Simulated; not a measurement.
## The 2H-MoS2 bilayer (2H stacking) between two gates

Aim: charge, voltage and capacitance of the 2H-MoS2 bilayer (2H stacking) in a field-effect set-up.

Program: an electronic-structure code. Level of theory: plane-wave DFT, PBE-D3(BJ), built-in PAW. Results are calculated unless marked as measured.

## Step 1: The starting structure

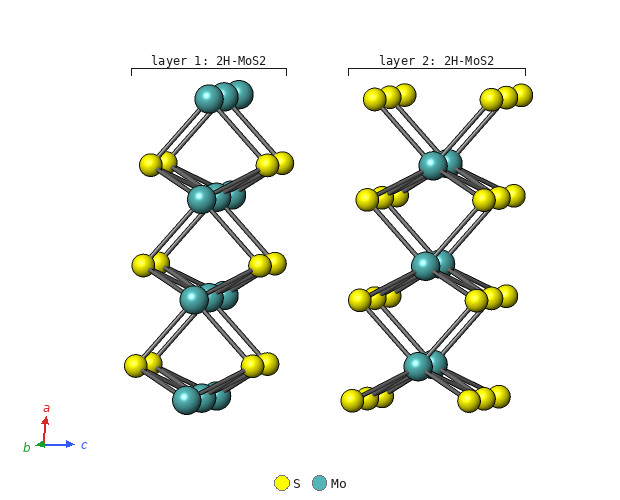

The starting structure, seen from the side, with the c axis across the page (sulfur yellow, molybdenum teal). 3×2×1 cells are drawn. Bonds to atoms that aren't drawn are left out. Some periodic images of atoms are drawn too.

The cell holds 6 atoms: 4 S and 2 Mo. Cell: a = 3.180 Å, b = 3.180 Å, c = 50.025 Å, α = 90.0°, β = 90.0°, γ = 120.0°. Regions: layer 1: 2H-MoS2, 3 atoms (2 S and 1 Mo); layer 2: 2H-MoS2, 3 atoms (2 S and 1 Mo). Vacuum lies along c.

## Step 2: Relaxing the slab

The starting cell is a guess, so the in-plane lattice and the atoms are relaxed first, with the slab cut off from its images along the normal.

File input.yaml:

```yaml
crystal:
  lattice:
    - [3.18, 0.0, 0.0]
    - [-1.59, 2.753960784, 0.0]
    - [0.0, 0.0, 50.0251954735]
  atoms:
    - { symbol: S, position: [0.3333333333, 0.6666666667, 0.4047960195] }
    - { symbol: Mo, position: [0.0, 0.0, 0.4374055646] }
    - { symbol: S, position: [0.3333333333, 0.6666666667, 0.4700151097] }
    - { symbol: S, position: [0.0, 0.0, 0.5299848903] }
    - { symbol: Mo, position: [0.3333333333, 0.6666666667, 0.5625944354] }
    - { symbol: S, position: [0.0, 0.0, 0.5952039805] }
  periodic: [true, true, false]
kpoints:
  mp_grid: { grid: [12, 12, 1] }
hamiltonian:
  xc: pbe
  dispersion: d3bj
scf:
  occupations: { method: fermi_dirac, width: 0.05 }
  convergence: { dr2_threshold: 1.0e-09 }
relax:
  f_tol: 0.004
  max_steps: 90
  cell: {}
output:
  write_potential: true
  write_density: true
  volumetric_format: npy
```

Launch:

```console
dft run input.yaml --threads 4 --pin off --max-ram 16384MiB --backend cpu --events-out ev --progress --plain --runs-dir out
```

Numbers of over 12 decimals in the logs are rounded to 6 here.

Log:

```text
Warning: relax.cell: scf.convergence.dr2_threshold = 1e-9 eV is looser than the 1.57383960415e-10 eV advised for a relaxation that steers and ends on the stress (1e-10 eV for each atom of the cell: 6, times the square of relax.cell.stress_2d_tol = 0.05 N/m over 19.5 Å (the atoms' height at the walk's start and 5 Å past either face), 2.561e-2 GPa, over a crystal's default 0.05). What an SCF threshold leaves in a stress goes as its square root, and in the free energy as the threshold itself, and one threshold admits the most on a small cell: [figures from the program's tests cut] Set scf.convergence.dr2_threshold to 1.57383960415e-10 eV or tighter. [rest of the remark cut]
Engine: dft, aarch64-unknown-linux-gnu
Pseudopotentials: kind: paw
Pseudopotential: S, paw, valence charge 6, recommended cutoff 420 eV (normal), S.paw
Pseudopotential: Mo, paw, valence charge 14, recommended cutoff 420 eV (normal), Mo.paw
Functional definition: PBE
  parameter kappa = 0.804
  parameter beta = 0.066725
  exchange = pbe_x(kappa = kappa, mu = beta*pi^2/3)
  correlation = pbe_c(beta = beta)
Crystal: 6 atoms, lattice volume = 438.100 Å³
Basis set: ecut = 420 eV, 8603 PW (Γ), exchange–correlation on 48×48×720 points (8 copies of the dense FFT grid, shifted against one another)
Bands: 32, of which v1, the nominal top of the filled ones, is band 26 counted from 1 (25 counted from 0)
Symmetry: 12 space group operations
Space group: P-3m1 (ITA 164), of the structure as read, at distance tolerance 7.6e-5 Å
k-points: 19 of 144
Non-local potential: S, projectors of the file, l = 0: 2, l = 1: 2, l = 2: 2
Non-local potential: Mo, projectors of the file, l = 0: 3, l = 1: 2, l = 2: 2, l = 3: 1
PAW form: soft (Blöchl's): semilocal exchange-correlation on the pseudo side does not see the compensation charge
PAW one-centre angular grid: S, 110 points (default); XC on 64 Gauss nodes
PAW one-centre angular grid: Mo, 590 points (default); XC on 64 Gauss nodes
Initial density: superposition of atomic densities (neutral atoms: chi_scale 0, normalization atom), corrected by the library's trained network
Initial wavefunctions: pseudopotential atomic-orbital guess
Functional: x = pbe(κ = 0.804, μ = 0.219515), c = pbe(β = 0.066725)
SCF iter   1: F=—  HF=-13527.582014 eV  |F-HF|=—  |Δ(HF+E_count)|=         —  Δρ=2.92e-3  dr2=1.07e-1  ethr=1.77e-3  ⟨swp⟩=15.5  Hψ=4788  notcnv=0
preconditioner: auto → Resta (q_TF=auto, 1.913 Å⁻¹)  ε∞=3.0  [insulator: Δε(μ)=1.252 eV  Ē_g=7.455 eV  σ=0.050 eV  W_gap=1.00  n_scr=30 (ndim 8)  ℏωp=10.6 eV  f_vac=0.734  D(μ)=0.00/eV (n_scr^D=0)  ε∞_Penn≈3.0  vacuum switching on, ρ_ref=4.0e-3 e/Å³]
SCF iter   2: F=—  HF=-13527.599014 eV  |F-HF|=—  |Δ(HF+E_count)|=   1.70e-2  Δρ=2.50e-3  dr2=1.76e-1  ethr=2.07e-4  ⟨swp⟩=4.4  Hψ=1394  notcnv=0  defer=3
SCF iter   3: F=—  HF=-13527.585051 eV  |F-HF|=—  |Δ(HF+E_count)|=   1.40e-2  Δρ=1.40e-3  dr2=2.22e-3  ethr=2.07e-4  ⟨swp⟩=2.8  Hψ=987  notcnv=0  defer=3
SCF iter   4: F=—  HF=-13527.590393 eV  |F-HF|=—  |Δ(HF+E_count)|=   5.34e-3  Δρ=4.81e-4  dr2=2.82e-3  ethr=4.27e-6  ⟨swp⟩=3.2  Hψ=1427  notcnv=0  defer=3
SCF iter   5: F=—  HF=-13527.590050 eV  |F-HF|=—  |Δ(HF+E_count)|=   3.43e-4  Δρ=1.30e-4  dr2=2.30e-4  ethr=4.27e-6  ⟨swp⟩=2.9  Hψ=979  notcnv=0  defer=3
SCF iter   6: F=—  HF=-13527.590043 eV  |F-HF|=—  |Δ(HF+E_count)|=   7.00e-6  Δρ=5.43e-5  dr2=1.78e-5  ethr=4.43e-7  ⟨swp⟩=3.3  Hψ=1286  notcnv=0  defer=3
SCF iter   7: F=—  HF=-13527.590049 eV  |F-HF|=—  |Δ(HF+E_count)|=   6.46e-6  Δρ=1.57e-5  dr2=3.39e-6  ethr=3.42e-8  ⟨swp⟩=3.2  Hψ=1357  notcnv=0  defer=3
SCF iter   8: F=—  HF=-13527.589912 eV  |F-HF|=—  |Δ(HF+E_count)|=   1.38e-4  Δρ=7.30e-6  dr2=6.55e-7  ethr=6.51e-9  ⟨swp⟩=2.6  Hψ=1178  notcnv=0  defer=3
SCF iter   9: F=—  HF=-13527.589912 eV  |F-HF|=—  |Δ(HF+E_count)|=   7.61e-8  Δρ=1.65e-6  dr2=3.06e-8  ethr=1.26e-9  ⟨swp⟩=2.9  Hψ=1232  notcnv=0  defer=3
SCF iter  10: F=-13527.589912 eV  HF=-13527.589912 eV  |F-HF|=5.82e-11  |Δ(HF+E_count)|=   2.62e-9  Δρ=2.96e-7  dr2=5.99e-10  ethr=1.92e-12  ⟨swp⟩=11.7  Hψ=6134  notcnv=0
SCF 1 converged in 10 iterations: F = -13527.589912 eV  dr2 = 5.99e-10
  greatest PAW one-centre occupation: 0.998 electrons in one spin orbital (limit 2), on the Mo atom at site 4 (counted from 0), in its partial waves of l = 0
relax step   1: F+E_penalty+E_count = -13527.58991170 eV  Δ(F+E_penalty+E_count) = +0.000e0 eV  max|allowed force component| = 1.253e0 eV/Å  Δτ_max = 0.0000 Å  P = -7.663 N/m  Ω = 438.100 Å³  fix = [c, alpha, beta]  reactions: c +0.000 N/m  (10 SCF iters, accepted)
Crystal: 6 atoms, lattice volume = 436.776 Å³
Basis set: ecut = 420 eV, 8567 PW (Γ), exchange–correlation on 48×48×720 points (8 copies of the dense FFT grid, shifted against one another)
Initial density: handed on by an earlier stage of this run
Initial wavefunctions: those handed on with the density
iter 1 solved again at ethr=3.47e-4 eV; its pass at ethr=3.10e-3 eV (dr2=1.80e-1 eV) is discarded
SCF iter   1: F=—  HF=-13527.765705 eV  |F-HF|=—  |Δ(HF+E_count)|=         —  Δρ=6.95e-3  dr2=2.06e-1  ethr=3.47e-4  ⟨swp⟩=2.7  Hψ=5201  notcnv=0
eigensolver tolerance schedule calibrated: the retry pair's looser diagonalisation under-reported the residual by θ = 0.13 (0.13/decade); ethr = c·dr2/N_el runs at the constant in force after the calibration composes with the one it found (an armed cap, an earlier calibration), c = 5.7e-2
preconditioner: auto → Resta (q_TF=auto, 1.914 Å⁻¹)  ε∞=2.9  [insulator: Δε(μ)=0.909 eV  Ē_g=7.828 eV  σ=0.050 eV  W_gap=1.00  n_scr=30 (ndim 8)  ℏωp=10.7 eV  f_vac=0.744  D(μ)=0.00/eV (n_scr^D=0)  ε∞_Penn≈2.9  vacuum switching on, ρ_ref=4.4e-3 e/Å³]
SCF iter   2: F=—  HF=-13527.740617 eV  |F-HF|=—  |Δ(HF+E_count)|=   2.51e-2  Δρ=3.78e-3  dr2=9.67e-2  ethr=2.26e-4  ⟨swp⟩=4.2  Hψ=1373  notcnv=0  defer=5
SCF iter   3: F=—  HF=-13527.731289 eV  |F-HF|=—  |Δ(HF+E_count)|=   9.33e-3  Δρ=2.48e-3  dr2=3.77e-2  ethr=1.06e-4  ⟨swp⟩=3.8  Hψ=1357  notcnv=0  defer=4
SCF iter   4: F=—  HF=-13527.727492 eV  |F-HF|=—  |Δ(HF+E_count)|=   3.80e-3  Δρ=7.21e-4  dr2=3.81e-3  ethr=4.14e-5  ⟨swp⟩=2.8  Hψ=1189  notcnv=0  defer=4
SCF iter   5: F=—  HF=-13527.727184 eV  |F-HF|=—  |Δ(HF+E_count)|=   3.08e-4  Δρ=2.90e-4  dr2=4.57e-4  ethr=4.18e-6  ⟨swp⟩=3.5  Hψ=1318  notcnv=0
SCF iter   6: F=—  HF=-13527.727180 eV  |F-HF|=—  |Δ(HF+E_count)|=   4.11e-6  Δρ=9.08e-5  dr2=3.62e-5  ethr=5.00e-7  ⟨swp⟩=3.3  Hψ=1281  notcnv=0
SCF iter   7: F=—  HF=-13527.727320 eV  |F-HF|=—  |Δ(HF+E_count)|=   1.40e-4  Δρ=1.83e-5  dr2=2.64e-6  ethr=3.96e-8  ⟨swp⟩=3.7  Hψ=1437  notcnv=0
[...]
SCF iter   4: F=—  HF=-13527.781475 eV  |F-HF|=—  |Δ(HF+E_count)|=   1.03e-2  Δρ=7.93e-4  dr2=4.05e-3  ethr=2.21e-4  ⟨swp⟩=3.4  Hψ=1031  notcnv=0  defer=4
SCF iter   5: F=—  HF=-13527.780913 eV  |F-HF|=—  |Δ(HF+E_count)|=   5.62e-4  Δρ=4.84e-4  dr2=1.58e-3  ethr=7.79e-6  ⟨swp⟩=3.9  Hψ=1380  notcnv=0  defer=3
SCF iter   6: F=—  HF=-13527.780813 eV  |F-HF|=—  |Δ(HF+E_count)|=   9.99e-5  Δρ=1.34e-4  dr2=1.06e-4  ethr=3.04e-6  ⟨swp⟩=2.9  Hψ=1107  notcnv=0  defer=2
SCF iter   7: F=—  HF=-13527.780813 eV  |F-HF|=—  |Δ(HF+E_count)|=   5.37e-7  Δρ=6.83e-5  dr2=2.31e-5  ethr=2.03e-7  ⟨swp⟩=3.7  Hψ=1517  notcnv=0  defer=2
SCF iter   8: F=—  HF=-13527.780755 eV  |F-HF|=—  |Δ(HF+E_count)|=   5.76e-5  Δρ=1.06e-5  dr2=6.37e-7  ethr=4.44e-8  ⟨swp⟩=3.5  Hψ=1375  notcnv=0  defer=2
SCF iter   9: F=—  HF=-13527.780624 eV  |F-HF|=—  |Δ(HF+E_count)|=   1.31e-4  Δρ=2.70e-6  dr2=4.76e-8  ethr=1.23e-9  ⟨swp⟩=3.9  Hψ=1515  notcnv=0  defer=2
SCF iter  10: F=—  HF=-13527.780624 eV  |F-HF|=—  |Δ(HF+E_count)|=   2.86e-9  Δρ=8.16e-7  dr2=4.05e-9  ethr=9.16e-11  ⟨swp⟩=3.7  Hψ=1491  notcnv=0  defer=2
SCF iter  11: F=-13527.780624 eV  HF=-13527.780624 eV  |F-HF|=1.46e-11  |Δ(HF+E_count)|=  6.38e-10  Δρ=1.03e-7  dr2=5.28e-11  ethr=1.92e-12  ⟨swp⟩=12.6  Hψ=5296  notcnv=0
SCF 3 converged in 11 iterations: F = -13527.780624 eV  dr2 = 5.28e-11
relax step   3: F+E_penalty+E_count = -13527.78062410 eV  Δ(F+E_penalty+E_count) = -5.343e-2 eV  max|allowed force component| = 2.168e-1 eV/Å  Δτ_max = 0.1802 Å  P = +0.284 N/m  Ω = 429.074 Å³  energy of the carried Pulay correction = +2.317e-4 eV  fix = [c, alpha, beta]  reactions: c +0.000 N/m  (11 SCF iters, accepted)
[...]
relax step   4: F+E_penalty+E_count = -13527.79855528 eV  Δ(F+E_penalty+E_count) = -1.793e-2 eV  max|allowed force component| = 3.001e-2 eV/Å  Δτ_max = 0.1464 Å  P = -0.105 N/m  Ω = 430.210 Å³  energy of the carried Pulay correction = +2.023e-4 eV  fix = [c, alpha, beta]  reactions: c -0.000 N/m  (11 SCF iters, accepted)
[...]
relax step   5: F+E_penalty+E_count = -13527.79977478 eV  Δ(F+E_penalty+E_count) = -1.219e-3 eV  max|allowed force component| = 5.762e-3 eV/Å  Δτ_max = 0.0306 Å  P = +0.011 N/m  Ω = 430.291 Å³  energy of the carried Pulay correction = +2.002e-4 eV  fix = [c, alpha, beta]  reactions: c +0.000 N/m  (10 SCF iters, accepted)
[...]
relax step   6: F+E_penalty+E_count = -13527.79981017 eV  Δ(F+E_penalty+E_count) = -3.539e-5 eV  max|allowed force component| = 6.494e-4 eV/Å  Δτ_max = 0.0055 Å  P = -0.011 N/m  Ω = 430.358 Å³  energy of the carried Pulay correction = +1.985e-4 eV  fix = [c, alpha, beta]  reactions: c -0.000 N/m  (9 SCF iters, accepted)
Initial wavefunctions: pseudopotential atomic-orbital guess (no wavefunctions were taken with the density)
iter 1 solved again at ethr=7.70e-8 eV; its pass at ethr=3.10e-3 eV (dr2=4.00e-5 eV) is discarded
SCF iter   1: F=—  HF=-13527.799735 eV  |F-HF|=—  |Δ(HF+E_count)|=         —  Δρ=1.26e-5  dr2=1.05e-7  ethr=7.70e-8  ⟨swp⟩=6.6  Hψ=8041  notcnv=0
preconditioner: auto → Resta (q_TF=auto, 1.918 Å⁻¹)  ε∞=2.9  [insulator: Δε(μ)=1.211 eV  Ē_g=7.792 eV  σ=0.050 eV  W_gap=1.00  n_scr=30 (ndim 8)  ℏωp=10.7 eV  f_vac=0.741  D(μ)=0.00/eV (n_scr^D=0)  ε∞_Penn≈2.9  vacuum switching on, ρ_ref=4.4e-3 e/Å³]
SCF iter   2: F=—  HF=-13527.799599 eV  |F-HF|=—  |Δ(HF+E_count)|=   1.35e-4  Δρ=6.01e-6  dr2=2.54e-8  ethr=2.01e-10  ⟨swp⟩=4.3  Hψ=1941  notcnv=0
SCF iter   3: F=—  HF=-13527.799599 eV  |F-HF|=—  |Δ(HF+E_count)|=   1.93e-8  Δρ=1.99e-6  dr2=2.77e-8  ethr=4.88e-11  ⟨swp⟩=2.9  Hψ=1277  notcnv=0
SCF iter   4: F=—  HF=-13527.799599 eV  |F-HF|=—  |Δ(HF+E_count)|=   1.31e-9  Δρ=7.02e-7  dr2=2.46e-9  ethr=4.88e-11  ⟨swp⟩=2.7  Hψ=959  notcnv=0
SCF iter   5: F=-13527.799599 eV  HF=-13527.799599 eV  |F-HF|=9.82e-11  |Δ(HF+E_count)|=  8.00e-11  Δρ=2.29e-7  dr2=2.37e-10  ethr=1.92e-12  ⟨swp⟩=14.9  Hψ=5370  notcnv=0
SCF 7 converged in 5 iterations: F = -13527.799599 eV  dr2 = 2.37e-10
relax step   7: F+E_penalty+E_count = -13527.79959944 eV  Δ(F+E_penalty+E_count) = +2.107e-4 eV  max|allowed force component| = 6.425e-4 eV/Å  Δτ_max = 0.0000 Å  P = -0.009 N/m  Ω = 430.358 Å³  fix = [c, alpha, beta]  reactions: c -0.000 N/m  stress off target by 8.77e-3 N/m on what of the cell is left free  SCF on the basis re-selected at this cell (its energy is not comparable with the rows above)  (5 SCF iters)
basis re-selected at this cell: Δ(F+E_penalty+E_count) = +2.107e-4 eV, ΔP = +0.002 N/m vs the last step (what re-selecting the basis moved, of the pressure what is left beyond the Pulay correction that the steps carried, after the strain that the cell walked since its last selection, with what the two solves' SCF thresholds leave and, on support functions, any second-order correction that the steps lacked; it is no m [...]
SCF converged after 5 iterations
Free energy (F): -13527.799599 eV
Harris-Foulkes:  -13527.799599 eV  (|F-HF|=9.82e-11)
Internal energy: -13527.799599 eV  (E = F + TS)
E sigma→0 (E₀):  -13527.799599 eV
Entropy (-TS):   -0.000000 eV (-0.000 meV/atom)
Fermi energy:    -4.866125 eV
--- Per-component energies (eV) ---
  E_band       = -1152.435241
  E_kinetic    = 1313.414330
  E_local      = -252719.232677  (includes V_loc(G=0)·N_el)
  E_nonlocal   = 398.408875
  E_hartree    = 125486.241214
  E_xc         = -757.544910
  E_vxc        = -810.724255  (∫ρ·V_xc dr)
  E_paw        = -8803.142501  (= ΣΔE_a)
  E_vpaw       = -306.785230  (= ΣTr[D̂ρ^β])
  E_aug_tail   = 0.000080  (compensation charges beyond the density's cutoff)
  E_ewald      = 121556.307998
  E_disp       = -2.252008  (pairwise vdW)
  E_smearing   = -0.000000  (= −TS)
  E_closure    = -0.000000  (closes the sum)
  Σ components = -13527.799599   (vs F -13527.799599, Δ=0.00e0)
--- Forces (eV/Å), atoms counted from 1 ---
  atom   1  S      0.00000000    -0.00000000     0.00007622
  atom   2  Mo    -0.00000000    -0.00000000     0.00064254
  atom   3  S     -0.00000000    -0.00000000    -0.00013649
  atom   4  S      0.00000000     0.00000000     0.00013649
  atom   5  Mo     0.00000000     0.00000000    -0.00064254
  atom   6  S      0.00000000     0.00000000    -0.00007622
  max |Σ_I F_I| component: 9.25e-18 eV/Å
--- 2D stress c σ (N/m, compression-positive) ---
       -0.008770       0.000000       0.000000
        0.000000      -0.008770      -0.000000
        0.000000      -0.000000      -0.000000
  P = ½ c Tr σ = -0.0088 N/m
--- Band table (eV; the first three rows and the last of 19) ---
  k-point 0: bands = [... 22 lower, -7.3622, -7.2075, -6.1876, -5.4246, -3.1043, -3.1043, -3.0807, -3.0807, ... 2 higher]
  k-point 1: bands = [... 22 lower, -7.2349, -6.8492, -6.2020, -5.5768, -3.2223, -3.2083, -3.1302, -3.0772, ... 2 higher]
  k-point 2: bands = [... 22 lower, -7.2089, -6.7955, -6.3404, -6.0678, -3.6765, -3.4503, -3.3217, -3.3089, ... 2 higher]
  k-point 18: bands = [... 22 lower, -8.0704, -8.0704, -5.9822, -5.8824, -4.1397, -4.1397, -3.2104, -2.6210, ... 2 higher]
  the weakly bound empty levels are not read free of the cell's end (no_gap_told)
--- Relaxed structure (6 steps of the walk, 6 accepted, 1 SCFs on fresh bases) ---
  F+E_penalty+E_count = -13527.79959944 eV   max|allowed force component| = 6.425e-4 eV/Å   (the final SCF, on the basis selected at the relaxed cell)
  cell:  # Å, volume = 430.3579 Å³
    - [3.151775, 0.0, 0]
    - [-1.575887, 2.729517, 0]
    - [0, 0, 50.0251954735]
  atoms:
    - { symbol: S, position: [0.333333, 0.666667, 0.408098] }
    - { symbol: Mo, position: [9.251858539620023e-18, -5.088522196306341e-17, 0.439434] }
    - { symbol: S, position: [0.333333, 0.666667, 0.470739] }
    - { symbol: S, position: [9.251858539620014e-18, -5.088522196306343e-17, 0.529261] }
    - { symbol: Mo, position: [0.333333, 0.666667, 0.560566] }
    - { symbol: S, position: [9.251858539620008e-18, -5.088522196306343e-17, 0.591902] }
```

The job ended after 44 s (4 threads of Arm Neoverse V1, shared host; peak memory 0.94 GiB; 2.8 min of CPU time).

The steps of the relaxation:

| step | energy less that of the first step (eV) | largest force component (eV/Å) | volume (Å³) |
| --- | --- | --- | --- |
| 1 | 0.0000 | 1.2534 | 438.10 |
| 2 | -0.1373 | 0.8118 | 436.78 |
| 3 | -0.1907 | 0.2168 | 429.07 |
| 4 | -0.2086 | 0.0300 | 430.21 |
| 5 | -0.2099 | 0.0058 | 430.29 |
| 6 | -0.2099 | 0.0006 | 430.36 |
| 7* | -0.2097 | 0.0006 | 430.36 |

Relaxation steps marked * repeat the geometry before them on a plane-wave basis chosen anew for their cell, so energy and pressure can jump there.

Forces are held to the 12 operations that the run works with; a distortion that breaks them can't arise in this run.

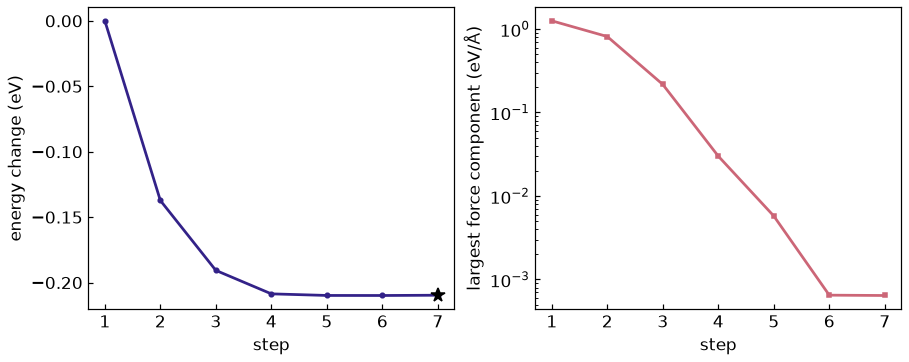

Energy and largest force along the relaxation. Stars mark steps on a basis chosen anew.

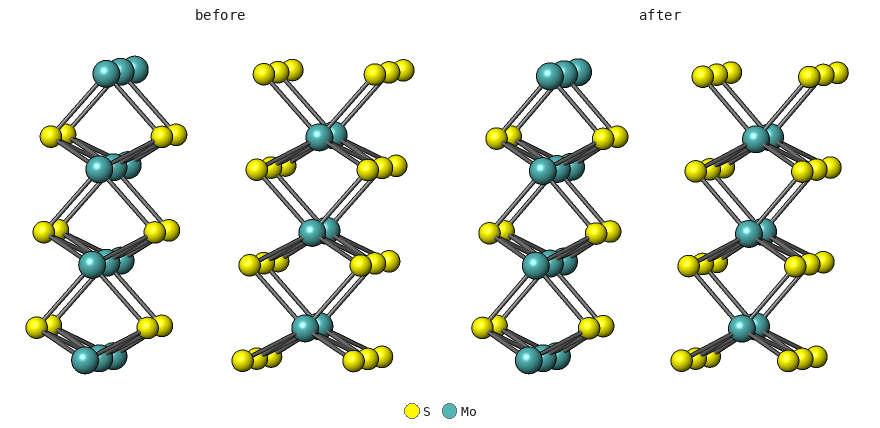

Before and after, at one scale. Bonds to atoms that aren't drawn are left out.

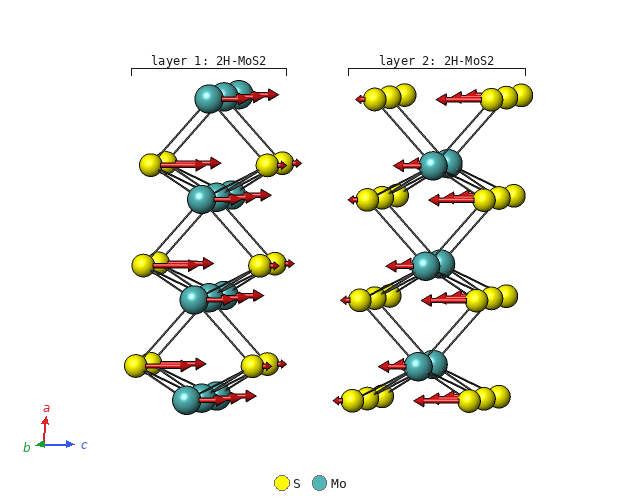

Displacements in the relaxation, exaggerated, measured against the changing cell; the longest in the cell stands for 0.17 Å. Bonds to atoms that aren't drawn are left out. 3×2×1 cells are drawn. Some periodic images of atoms are drawn too.

| cell as run | before | after | change |
| --- | --- | --- | --- |
| a (Å) | 3.180 | 3.152 | -0.9 % |
| b (Å) | 3.180 | 3.152 | -0.9 % |

The atoms that moved most (Å, along periodic axes as changes of fractional coordinates times the final cell, across vacuum about the mean position):

| atom | dx | dy | dz | length |
| --- | --- | --- | --- | --- |
| S1 | 0.000 | 0.000 | 0.165 | 0.165 |
| S6 | 0.000 | 0.000 | -0.165 | 0.165 |
| Mo2 | 0.000 | 0.000 | 0.101 | 0.101 |
| Mo5 | 0.000 | 0.000 | -0.101 | 0.101 |
| S4 | 0.000 | 0.000 | -0.036 | 0.036 |
| S3 | 0.000 | 0.000 | 0.036 | 0.036 |

The relaxed structure:

```xyz
6
Lattice="3.1518 0.0000 0.0000 -1.5759 2.7295 0.0000 0.0000 0.0000 50.0252" Properties=species:S:1:pos:R:3
S     0.0000    1.8197   20.4152
Mo    0.0000    0.0000   21.9828
S     0.0000    1.8197   23.5488
S     0.0000    0.0000   26.4764
Mo    0.0000    1.8197   28.0424
S     0.0000    0.0000   29.6100
```

The lattice constant a goes from 3.180 to 3.152 Å.

(Part 1 of 3 ends here.)

[Logs are printed without paths, hosts, clocks, repeated set-up lines and the standing remarks that a program may print on its own settings, such as how far it seeks lower states.]

[Hosts, paths, dates, database ids (printed as entryN), source tags and the programs' standing remarks are cut or masked in the printed files.]

[Maps of the electrostatic potential energy from the program leave out the sawtooth potential of an applied field or a dipole correction, so their vacuum need not be flat; planar profiles and work functions include it.]
